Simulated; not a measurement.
## What PbSe2 (model cell, started as rutile) distorts into

Which phase does PbSe2 (model cell, started as rutile) fall into along its unstable mode, and how much energy does it gain?

Calculated with an electronic-structure code; DFT PBEsol, scalar-relativistic, plane waves, PAW.

The structure was built from a prototype and need not be the compound's stable phase.

**1. The starting structure**

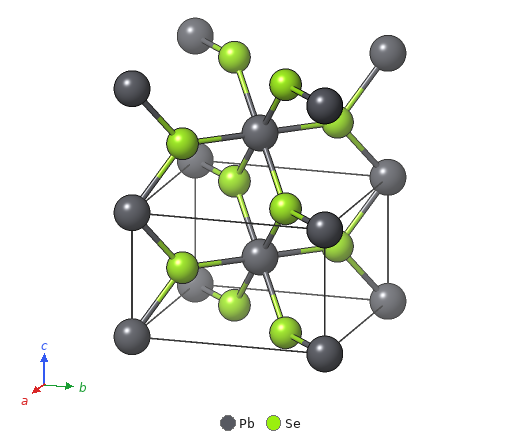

Start, viewed slightly off an axis; lead dark grey, selenium green. 1×1×2 cells are drawn. Some periodic images of atoms are drawn too.

As a file:

```cif
data_structure
_symmetry_space_group_name_H-M 'P 1'
_symmetry_Int_Tables_number 1
_cell_length_a 6.5940
_cell_length_b 6.5940
_cell_length_c 4.1905
_cell_angle_alpha 90.000
_cell_angle_beta 90.000
_cell_angle_gamma 90.000
_cell_volume 182.20
loop_
_atom_site_label
_atom_site_type_symbol
_atom_site_fract_x
_atom_site_fract_y
_atom_site_fract_z
_atom_site_occupancy
Pb1 Pb 0.00000 0.00000 0.00000 1
Pb2 Pb 0.50000 0.50000 0.50000 1
Se3 Se 0.30284 0.30284 0.00000 1
Se4 Se 0.69716 0.69716 0.00000 1
Se5 Se 0.80284 0.19716 0.50000 1
Se6 Se 0.19716 0.80284 0.50000 1
```

**2. Phonons on a q mesh**

The cell comes from relaxations at this level that are not shown. Stability and thermal properties need the whole zone. Linear response on a 2×2×2 q mesh gives force constants as far as a supercell of that size would.

input.yaml

```yaml
crystal:
  lattice:
    - [6.5939545271, 0.0, 0.0]
    - [0.0, 6.5939545271, 0.0]
    - [0.0, 0.0, 4.1905182995]
  atoms:
    - { symbol: Pb, position: [0.0, 0.0, 0.0] }
    - { symbol: Pb, position: [0.5, 0.5, 0.5] }
    - { symbol: Se, position: [0.3028381319, 0.3028381319, 0.0] }
    - { symbol: Se, position: [0.6971618681, 0.6971618681, 0.0] }
    - { symbol: Se, position: [0.8028381319, 0.1971618681, 0.5] }
    - { symbol: Se, position: [0.1971618681, 0.8028381319, 0.5] }
kpoints:
  mp_grid: { grid: [6, 6, 8] }
hamiltonian:
  xc: pbesol
scf:
  occupations: { method: methfessel_paxton, width: 0.2 }
output:
  eigenvalues: true
phonons:
  method: dfpt
  qmesh: [2, 2, 2]
  temperatures: { t_max: 1000, t_step: 50 }
  qpath:
    path:
      - [[0.0, 0.0, 0.0], [0.0, 0.5, 0.0], [0.5, 0.5, 0.0], [0.0, 0.0, 0.0], [0.0, 0.0, 0.5], [0.0, 0.5, 0.5], [0.5, 0.5, 0.5], [0.0, 0.0, 0.5]]
      - [[0.0, 0.5, 0.0], [0.0, 0.5, 0.5]]
      - [[0.5, 0.5, 0.0], [0.5, 0.5, 0.5]]
    npoints: 10
```

On the command line:

```bash
dft run input.yaml --threads 8 --pin off --max-ram 14336MiB --backend cpu --events-out ev --progress --plain --runs-dir out
```

Numbers of over 12 decimals in the logs are rounded to 6 here.

The program printed:

```text
Warning: phonons: the dynamical matrix that this run interpolates holds no multipole term above the dipole-dipole one, and a site of this crystal is no centre of inversion, so its interpolated transverse optical and acoustic branches and sound speeds can stay off near Gamma, and the density of states and the thermodynamics with them. What a run solves at a wave vector of phonons.qpoints, Gamma apart, where the deck admits one, is free of this, and under fd what a larger phonons.supercell samples
Engine: dft, aarch64-unknown-linux-gnu
Pseudopotentials: kind: paw
Pseudopotential: Pb, paw, valence charge 14, recommended cutoff 420 eV (normal), Pb.paw
Pseudopotential: Se, paw, valence charge 16, recommended cutoff 420 eV (normal), Se.paw
Functional definition: PBEsol
  exchange = pbesol_x
  correlation = pbesol_c
Crystal: 6 atoms, lattice volume = 182.205 Å³
Basis set: ecut = 420 eV, 3511 PW (Γ), exchange–correlation on 96×96×60 points (8 copies of the dense FFT grid, shifted against one another)
Bands: 56, of which v1, the nominal top of the filled ones, is band 46 counted from 1 (45 counted from 0)
Symmetry: 16 space group operations
k-points: 50 of 288
Non-local potential: Pb, projectors of the file, l = 0: 2, l = 1: 2, l = 2: 2, l = 3: 2
Non-local potential: Se, projectors of the file, l = 0: 2, l = 1: 2, l = 2: 3, l = 3: 1
PAW form: soft (Blöchl's): semilocal exchange-correlation on the pseudo side does not see the compensation charge
PAW frozen core: Pb, regenerated for the run's functional, and the local potential with it (the file was generated under x = pbe(κ = 0.804, μ = 0.219515), c = pbe(β = 0.066725))
PAW frozen core: Se, regenerated for the run's functional, and the local potential with it (the file was generated under x = pbe(κ = 0.804, μ = 0.219515), c = pbe(β = 0.066725))
PAW one-centre angular grid: Pb, 590 points (default); XC on 64 Gauss nodes
PAW one-centre angular grid: Se, 590 points (default); XC on 64 Gauss nodes
Initial density: superposition of atomic densities (neutral atoms: chi_scale 0, normalization atom), corrected by the library's trained network
Initial wavefunctions: pseudopotential atomic-orbital guess
Functional: x = pbesol(κ = 0.804, μ = 0.123457), c = pbesol(β = 0.046)
SCF iter   1: F=—  HF=-45205.831398 eV  |F-HF|=—  |Δ(HF+E_count)|=         —  Δρ=2.22e-3  dr2=1.05e-2  ethr=1.77e-3  ⟨swp⟩=7.3  Hψ=11376  notcnv=0  defer=1
preconditioner: auto → LDOS  [metal: Δε(μ)=0.019 eV  Ē_g=13.956 eV  σ=0.200 eV  W_gap=0.08  n_scr=46 (ndim 8)  ℏωp=19.8 eV  f_vac=0.123  D(μ)=3.94/eV (n_scr^D=22)  β→1.0]
SCF iter   2: F=—  HF=-45205.827954 eV  |F-HF|=—  |Δ(HF+E_count)|=   3.44e-3  S|Δr|=    0.00e0  Δρ=1.08e-3  dr2=1.59e-3  ethr=1.14e-5  ⟨swp⟩=2.0  Hψ=5559  notcnv=0  defer=1
SCF iter   3: F=—  HF=-45205.827139 eV  |F-HF|=—  |Δ(HF+E_count)|=   8.15e-4  S|Δr|=    0.00e0  Δρ=2.77e-4  dr2=2.00e-4  ethr=1.73e-6  ⟨swp⟩=2.0  Hψ=4962  notcnv=0  defer=1
SCF iter   4: F=—  HF=-45205.827048 eV  |F-HF|=—  |Δ(HF+E_count)|=   9.16e-5  S|Δr|=    0.00e0  Δρ=8.82e-5  dr2=1.59e-5  ethr=2.18e-7  ⟨swp⟩=2.0  Hψ=4961  notcnv=0  defer=1
SCF iter   5: F=—  HF=-45205.827050 eV  |F-HF|=—  |Δ(HF+E_count)|=   2.23e-6  S|Δr|=    0.00e0  Δρ=2.38e-5  dr2=1.60e-6  ethr=1.73e-8  ⟨swp⟩=2.3  Hψ=3936  notcnv=0  defer=1
SCF iter   6: F=—  HF=-45205.827048 eV  |F-HF|=—  |Δ(HF+E_count)|=   1.76e-6  S|Δr|=    0.00e0  Δρ=5.78e-6  dr2=4.85e-8  ethr=1.74e-9  ⟨swp⟩=2.0  Hψ=4963  notcnv=0  defer=1
SCF iter   7: F=—  HF=-45205.827048 eV  |F-HF|=—  |Δ(HF+E_count)|=   8.23e-8  S|Δr|=    0.00e0  Δρ=1.23e-6  dr2=2.43e-9  ethr=5.27e-11  ⟨swp⟩=2.0  Hψ=4963  notcnv=0  defer=1
SCF iter   8: F=—  HF=-45205.827048 eV  |F-HF|=—  |Δ(HF+E_count)|=   1.12e-9  S|Δr|=    0.00e0  Δρ=4.17e-7  dr2=3.82e-10  ethr=2.64e-12  ⟨swp⟩=2.0  Hψ=4982  notcnv=0  defer=1
SCF iter   9: F=—  HF=-45205.827048 eV  |F-HF|=—  |Δ(HF+E_count)|=  4.37e-11  S|Δr|=    0.00e0  Δρ=1.10e-7  dr2=2.49e-11  ethr=1.00e-12  ⟨swp⟩=3.0  Hψ=5088  notcnv=0  defer=1
SCF iter  10: F=-45205.827048 eV  HF=-45205.827048 eV  |F-HF|=7.28e-12  |Δ(HF+E_count)|=    0.00e0  S|Δr|=    0.00e0  Δρ=2.69e-8  dr2=7.61e-13  ethr=1.00e-12  ⟨swp⟩=11.3  Hψ=14341  notcnv=0
SCF 1 converged in 10 iterations: F = -45205.827048 eV  dr2 = 7.61e-13
  greatest PAW one-centre occupation: 1.000 electrons in one spin orbital (limit 2), on the Se atom at site 5 (counted from 0), in its partial waves of l = 2
Initial density: read from a saved state, or passed on in memory by an earlier SCF of this step, an earlier step, the calling program or the single point that the run made first
[...]
eigensolver tolerance schedule: the retry pair's looser diagonalisation over-reported the residual by 1174084.68 of it (diagonalisation noise at an unbounded share of the residual, at the tolerance the schedule requests for it); recorded, not acted on — ethr = c·dr2/N_el stays at c = 1.0e-1
preconditioner: auto → LDOS  [metal: Δε(μ)=0.023 eV  Ē_g=13.985 eV  σ=0.200 eV  W_gap=0.10  n_scr=46 (ndim 8)  ℏωp=19.8 eV  f_vac=0.117  D(μ)=3.95/eV (n_scr^D=22)  β→1.0]
[...]
SCF 2 converged in 5 iterations: F = -45205.827048 eV  dr2 = 4.99e-12
k-points: 104 of 288 (irreducible under 2 space group operations, time reversal used)
[...]
preconditioner: auto → Resta (q_TF=auto, 2.435 Å⁻¹)  ε∞=3.0  [insulator: Δε(μ)=0.001 eV  Ē_g=13.992 eV  n_scr=46 (ndim 8)  ℏωp=19.8 eV  f_vac=0.117  ε∞_Penn≈3.0]
[...]
SCF iter  91: F=—  HF=-45205.829084 eV  |F-HF|=—  |Δ(HF+E_count)|=   6.59e-6  Δρ=4.69e-4  dr2=4.63e-4  ethr=9.87e-8  ⟨swp⟩=1.0  Hψ=5427  notcnv=0  defer=397
SCF iter  92: F=—  HF=-45205.829061 eV  |F-HF|=—  |Δ(HF+E_count)|=   2.27e-5  Δρ=2.08e-4  dr2=9.11e-5  ethr=9.87e-8  ⟨swp⟩=1.0  Hψ=5427  notcnv=0  defer=397
SCF iter  93: F=—  HF=-45205.829079 eV  |F-HF|=—  |Δ(HF+E_count)|=   1.73e-5  Δρ=4.63e-4  dr2=4.53e-4  ethr=9.87e-8  ⟨swp⟩=1.0  Hψ=5427  notcnv=0  defer=397  recentre
SCF iter  94: F=—  HF=-45205.829060 eV  |F-HF|=—  |Δ(HF+E_count)|=   1.83e-5  Δρ=2.08e-4  dr2=9.11e-5  ethr=9.87e-8  ⟨swp⟩=1.0  Hψ=5427  notcnv=0  defer=397
SCF iter  95: F=—  HF=-45205.829102 eV  |F-HF|=—  |Δ(HF+E_count)|=   4.21e-5  Δρ=4.92e-4  dr2=5.12e-4  ethr=9.87e-8  ⟨swp⟩=1.0  Hψ=5427  notcnv=0  defer=397  recentre
SCF iter  96: F=—  HF=-45205.829106 eV  |F-HF|=—  |Δ(HF+E_count)|=   3.72e-6  Δρ=4.97e-4  dr2=5.21e-4  ethr=9.87e-8  ⟨swp⟩=1.0  Hψ=5427  notcnv=0  defer=397
SCF iter  97: F=—  HF=-45205.829074 eV  |F-HF|=—  |Δ(HF+E_count)|=   3.17e-5  Δρ=4.59e-4  dr2=4.43e-4  ethr=9.87e-8  ⟨swp⟩=1.0  Hψ=5427  notcnv=0  defer=397
SCF iter  98: F=—  HF=-45205.829077 eV  |F-HF|=—  |Δ(HF+E_count)|=   2.46e-6  Δρ=2.49e-4  dr2=1.31e-4  ethr=9.87e-8  ⟨swp⟩=9.2  Hψ=21827  notcnv=0
SCF iter  99: F=—  HF=-45205.829063 eV  |F-HF|=—  |Δ(HF+E_count)|=   1.42e-5  Δρ=2.11e-4  dr2=9.35e-5  ethr=9.87e-8  ⟨swp⟩=2.0  Hψ=13581  notcnv=0
SCF iter 100: F=—  HF=-45205.829080 eV  |F-HF|=—  |Δ(HF+E_count)|=   1.74e-5  Δρ=4.64e-4  dr2=4.54e-4  ethr=9.87e-8  ⟨swp⟩=1.4  Hψ=12382  notcnv=0  recentre
WARN: phonons: the run's symmetry doesn't show that the Born effective charges vanish, and it interpolates frequencies without the dipole-dipole term. In a polar insulator or semiconductor they then lack LO-TO splitting, and the branches near Gamma, sound speeds, density of states, thermodynamics and thermal conductivity can be off. Where the input admits it, phonons.dielectric: true or phonons.non_analytic_term supplies the term (a sheet's or wire's own needs phonons.isolated: true). The run goes on without its unit cell's response to a homogeneous field, whose tensors the term is made of, since the solve failed (did not converge after 100 iterations: [rest of the remark cut]
NSCF: frozen V_eff on 50 k-points
WARN: eigensolver did not converge (k=6): 1 band(s) unlocked after 20 sweeps at ethr=1.37e-12 eV (storage-precision floor; scheduled 1.00e-12 eV) (lowest unlocked band 55, counted from 0; max residual 5.56e-6 eV among the unlocked bands, 5.56e-6 eV over every band; other slots of this pass that fall short are told together in one closing line; warning suppressed until the next SCF loop or pass starts)
WARN: eigensolver did not converge in 5 slots of this pass, the one above among them; of largest residual over every band (k=21): 1 band(s) unlocked (lowest unlocked band 55, counted from 0; max residual 8.52e-6 eV among the unlocked bands, 8.52e-6 eV over every band); of lowest unlocked band (k=6): band 55
NSCF: frozen V_eff on 100 k-points
DFPT response loops at q = (0, 0, 0) (fractional): preconditioner auto → Kerker (q_TF=auto, 2.435 Å⁻¹) (partly filled bands, converged f_vac=0.117); β = 1.00, the filter's whole step (`scf.mixing.beta` (0.50) is not read by the response loops under this deck's `scf.mixing.preconditioner`; to damp them name `kerker` or `kerker_dos`, under which they read `scf.mixing.beta`, and type it under 1.00, their step now; both keys bind the ground state too); Broyden in place of MSR1
NSCF: frozen V_eff on 200 k-points
DFPT response loops at q = (0, 0, -0.5) (fractional): mixed as the last ones told, above
NSCF: frozen V_eff on 200 k-points
DFPT response loops at q = (0, -0.5, 0) (fractional): mixed as the last ones told, above
NSCF: frozen V_eff on 200 k-points
DFPT response loops at q = (0, -0.5, -0.5) (fractional): mixed as the last ones told, above
NSCF: frozen V_eff on 200 k-points
DFPT response loops at q = (-0.5, -0.5, 0) (fractional): mixed as the last ones told, above
NSCF: frozen V_eff on 200 k-points
DFPT response loops at q = (-0.5, -0.5, -0.5) (fractional): mixed as the last ones told, above
SCF converged after 10 iterations
Stability not checked: this state was not tested for a lower state beside it, because cold or Methfessel-Paxton smearing, or corrected tetrahedra, fill the levels in a way that the test cannot read (fill_not_monotonic; see scf.lower_state_search)
Free energy (F): -45205.827048 eV
Harris-Foulkes:  -45205.827048 eV  (|F-HF|=7.28e-12)
Internal energy: -45205.835911 eV  (E = F + TS)
E sigma→0 (E₀):  -45205.829264 eV
Entropy (-TS):   0.008863 eV (1.477 meV/atom)
Fermi energy:    6.418547 eV
Step filling:    the computed levels leave a gap of 0.0013 eV = 0.0 smearing widths at the electron count; against every level under it full and every level over it empty, smearing changes F+E_penalty+E_count by +2.293 meV and its σ→0 estimate by +0.077 meV
--- Per-component energies (eV) ---
  E_band       = -1784.078012
  E_kinetic    = 1051.649116
  E_local      = -13052.835496  (includes V_loc(G=0)·N_el)
  E_nonlocal   = -1663.020776
  E_hartree    = 6172.456803
  E_xc         = -845.465866
  E_vxc        = -650.658983  (∫ρ·V_xc dr)
  E_paw        = -27991.775388  (= ΣΔE_a)
  E_vpaw       = 185.876788  (= ΣTr[D̂ρ^β])
  E_aug_tail   = -0.002231  (compensation charges beyond the density's cutoff)
  E_ewald      = -8881.000107
  E_core_change = 4.158035  (= ΣΔE_core)
  E_smearing   = 0.008863  (= −TS)
  E_closure    = 0.000000  (closes the sum)
  Σ components = -45205.827048   (vs F -45205.827048, Δ=0.00e0)
--- Band table (eV; the first three rows and the last of 50) ---
  k-point 0: bands = [... 42 lower, 5.8039, 5.8039, 6.2818, 6.2818, 6.9054, 7.3235, 8.9596, 8.9596, ... 6 higher]
  k-point 1: bands = [... 42 lower, 5.1478, 6.1207, 6.3077, 6.3077, 6.7828, 7.6818, 9.6591, 9.6591, ... 6 higher]
  k-point 2: bands = [... 42 lower, 4.4635, 6.1236, 6.1236, 6.4360, 6.4678, 7.9566, 10.3631, 10.8224, ... 6 higher]
  k-point 49: bands = [... 42 lower, 5.8940, 5.8940, 6.0128, 6.0128, 6.4469, 6.4469, 11.2082, 11.2082, ... 6 higher]
--- Phonons (Γ-DFPT): 4 representative perturbations + reference (Σ response iterations 13) ---
  ASR residual: 6.447e-5 → 0.000e0 eV/Å²; symmetrization residual: 3.173e-5 eV/Å²
  ASR residual per site (eV/Å²): 6.45e-5 6.45e-5 3.58e-5 3.58e-5 3.58e-5 3.58e-5
  Γ frequencies (cm⁻¹): -73.96 -67.81 -67.81 -46.79 -12.34 0.00 0.00 0.00 87.30 87.30 108.68 108.68 134.68 150.36 150.36 153.09 153.64 163.66
--- Phonons (arbitrary-q DFPT): 6 irreducible q on the 2×2×2 mesh ---
  q = [0.0000, 0.0000, 0.0000] (star 1, of the zone-centre solve; hermiticity 1.20e-5, symmetrization 1.47e-11): -73.96 -67.81 -67.81 -46.79 -12.34 -0.00 -0.00 -0.00 87.30 87.30 108.68 108.68 134.68 150.36 150.36 153.09 153.64 163.66
  q = [0.0000, 0.0000, -0.5000] (star 1, 4 solved perturbations in 330 linear systems a pass and spin channel, the states on 100 of 288 k-point pairs; hermiticity 5.06e-6, symmetrization 1.32e-12): -71.92 -71.92 -63.98 -63.98 18.99 18.99 56.09 56.09 85.49 85.49 131.95 131.95 134.92 134.92 147.87 147.87 167.04 167.04
  q = [0.0000, -0.5000, 0.0000] (star 2, 6 solved perturbations on 100 of 288 k-point pairs; hermiticity 1.11e-5, symmetrization 1.24e-12): -72.46 -72.46 -58.36 -58.36 -10.45 -10.45 57.22 57.22 62.16 62.16 108.47 108.47 145.37 145.37 145.78 145.78 167.61 167.61
  q = [0.0000, -0.5000, -0.5000] (star 2, 6 solved perturbations on 100 of 288 k-point pairs; hermiticity 4.79e-6, symmetrization 8.35e-13): -68.76 -68.76 -56.50 -56.50 -9.53 -9.53 2.53 2.53 108.28 108.28 124.81 124.81 141.48 141.48 144.90 144.90 172.94 172.94
  q = [-0.5000, -0.5000, 0.0000] (star 1, 4 solved perturbations in 330 linear systems a pass and spin channel, the states on 100 of 288 k-point pairs; hermiticity 8.07e-6, symmetrization 1.25e-11): -77.27 -77.27 -71.91 -71.91 -10.23 -10.23 13.72 13.72 91.28 91.28 113.37 113.37 145.13 145.13 149.71 149.71 155.77 155.77
  q = [-0.5000, -0.5000, -0.5000] (star 1, 4 solved perturbations in 330 linear systems a pass and spin channel, the states on 100 of 288 k-point pairs; hermiticity 5.99e-6, symmetrization 2.65e-12): -64.43 -64.43 -53.88 -53.88 -14.18 -14.18 54.91 54.91 85.87 85.87 133.09 133.09 133.86 133.86 145.24 145.24 168.95 168.95
  sum rule: each row above includes the acoustic sum rule's correction from the zone centre's row sums; it moved no ω² by more than (0.49 cm⁻¹)²
  mesh force constants: q→R imaginary residual 9.71e-18; ASR residual 6.447e-5 → 0.000e0 eV/Å²; symmetrization residual 4.441e-15 eV/Å²
  interpolated dispersion: 93 rows × 18 modes
  density of states and harmonic sums: on the 10×10×16 q-mesh, interpolated from the force constants of a 2×2×2 supercell (no non-analytic term)
  largest difference from the sums on the solved wave vectors: F 2.63e-1 eV, S 3.50e-4 and C_V 8.68e-5 eV/K
  zero-point energy: 0.087458 eV/cell   skipped modes (ω ≤ 0): 956, of them read as no rigid motion or as one in doubt: 953 (4.991e0 modes/cell left out, lowest -77.39 cm⁻¹)   left out of the sums: 2.77e-1 of the cell's modes: C_V's classical limit lies that fraction below 3 k_B per atom; for a crystal, a wire or a layer, F and S can be off by more, and a phonons.interpolated_qmesh denser along its periods is the remedy for the sampling
```

Elapsed: 15 min, on 8 threads of Arm Neoverse N1, shared host; peak memory 3.2 GiB; 1.9 h of CPU time.

Numbers from this step:

```yaml
volume_per_atom: 30.37 Å³
gap_on_the_k_mesh: 0 eV
sum_rule_residual_before_enforcement: 6.45e-5 eV/Å²
lowest_frequency_on_the_path: -77.39 cm⁻¹
point_group: 4/mmm
highest_frequency_on_the_path_or_at_a_solved_wavevector: 172.9 cm⁻¹
highest_optical_mode_at_the_zone_centre_no_lo_to_term: 163.7 cm⁻¹
lowest_optical_zone_centre_mode: -73.96 cm⁻¹
lowest_mode_on_the_q_mesh_acoustic_modes_at_gamma_apart: -77.27 cm⁻¹
```

Frequencies (cm⁻¹) solved at each irreducible wavevector; negative means imaginary. Frequencies by wavevector, by row:

```tsv
q in reciprocal lattice units	star	mode 1	mode 2	mode 3	mode 4	mode 16	mode 17	mode 18
0 0 0	1	-74	-67.8	-67.8	-46.8	153.1	153.6	163.7
0 0 -0.5	1	-71.9	-71.9	-64	-64	147.9	167	167
0 -0.5 0	2	-72.5	-72.5	-58.4	-58.4	145.8	167.6	167.6
0 -0.5 -0.5	2	-68.8	-68.8	-56.5	-56.5	144.9	172.9	172.9
-0.5 -0.5 0	1	-77.3	-77.3	-71.9	-71.9	149.7	155.8	155.8
-0.5 -0.5 -0.5	1	-64.4	-64.4	-53.9	-53.9	145.2	168.9	168.9
```

Interpolated from a 2×2×2 q mesh, rough between the solved points. The phonon branches at the labelled points (cm⁻¹):

```tsv
point	branch 1	branch 2	branch 3	branch 4	branch 15	branch 16	branch 17	branch 18
Γ	-74	-68	-68	-47	150	153	154	164
X	-72	-72	-58	-58	146	146	168	168
M	-77	-77	-72	-72	150	150	156	156
Γ	-74	-68	-68	-47	150	153	154	164
Z	-72	-72	-64	-64	148	148	167	167
R	-69	-69	-56	-56	145	145	173	173
A	-64	-64	-54	-54	145	145	169	169
Z	-72	-72	-64	-64	148	148	167	167
jump to X	-72	-72	-58	-58	146	146	168	168
R	-69	-69	-56	-56	145	145	173	173
jump to M	-77	-77	-72	-72	150	150	156	156
A	-64	-64	-54	-54	145	145	169	169
```

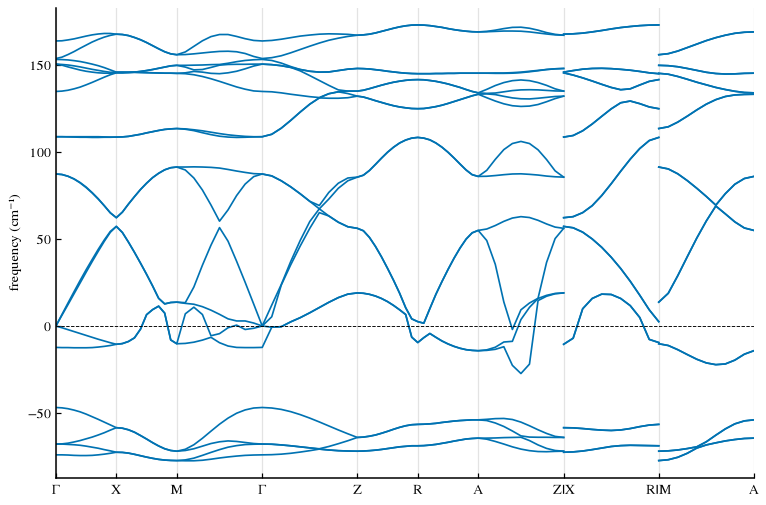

Phonon branches along the path.

Symmetry leaves 6 wavevectors to solve. The lowest mode among them, the acoustic zeros apart, lies at q = (-0.5, -0.5, 0) and is imaginary, 77.3i cm⁻¹, so the energy falls along it.

**3. The mode frozen in, largest atomic shift 0 Å**

The mode followed lies at Γ with frequency 74.0i cm⁻¹, one of the unstable modes though not the softest. At small amplitude the distorted cell has space group no. 84 by a symmetry search on the positions. The undistorted cell that holds it gives the zero of energy on the same k mesh.

input.yaml, the sections that differ from step 2:

```yaml
output:
  forces: true
  stress: true
  eigenvalues: true
# crystal, kpoints, hamiltonian, scf: as in step 2
# phonons: removed
```

The program printed:

```text
[...]
Crystal: 6 atoms, lattice volume = 182.205 Å³
Basis set: ecut = 420 eV, 3511 PW (Γ), exchange–correlation on 90×90×60 points (8 copies of the dense FFT grid, shifted against one another)
Bands: 56, of which v1, the nominal top of the filled ones, is band 46 counted from 1 (45 counted from 0)
Symmetry: 16 space group operations
[...]
k-points: 50 of 288
[...]
k-point 0: bands = [... 42 lower, 5.8039, 5.8039, 6.2818, 6.2818, 6.9055, 7.3235, 8.9596, 8.9596, ... 6 higher]
  k-point 1: bands = [... 42 lower, 5.1478, 6.1207, 6.3078, 6.3078, 6.7829, 7.6818, 9.6591, 9.6591, ... 6 higher]
  k-point 2: bands = [... 42 lower, 4.4635, 6.1236, 6.1236, 6.4360, 6.4678, 7.9566, 10.3631, 10.8224, ... 6 higher]
  k-point 49: bands = [... 42 lower, 5.8940, 5.8940, 6.0128, 6.0128, 6.4470, 6.4470, 11.2082, 11.2082, ... 6 higher]
[key lines of the parts left out:]
SCF converged after 6 iterations
Free energy (F): -45205.827048 eV
Fermi energy:    6.418576 eV
P = ⅓ Tr σ = -0.0015 GPa (-0.015 kbar)
```

Wall time 7.5 s (8 threads); peak memory 0.96 GiB.

This step gave:

| Item | Value |
| --- | --- |
| pressure | -0.001465 GPa |
| energy from the undistorted cell | 0 meV/atom |

The run ends at a pressure of 0.00 GPa, with forces up to 1.2e-4 eV/Å.

(Part 1 of 3 ends here.)

[Logs are printed without paths, hosts, clocks, repeated set-up lines and the standing remarks that a program may print on its own settings, such as how far it seeks lower states.]

[Hosts, paths, dates, database ids (printed as entryN), source tags and the programs' standing remarks are cut or masked in the printed files.]
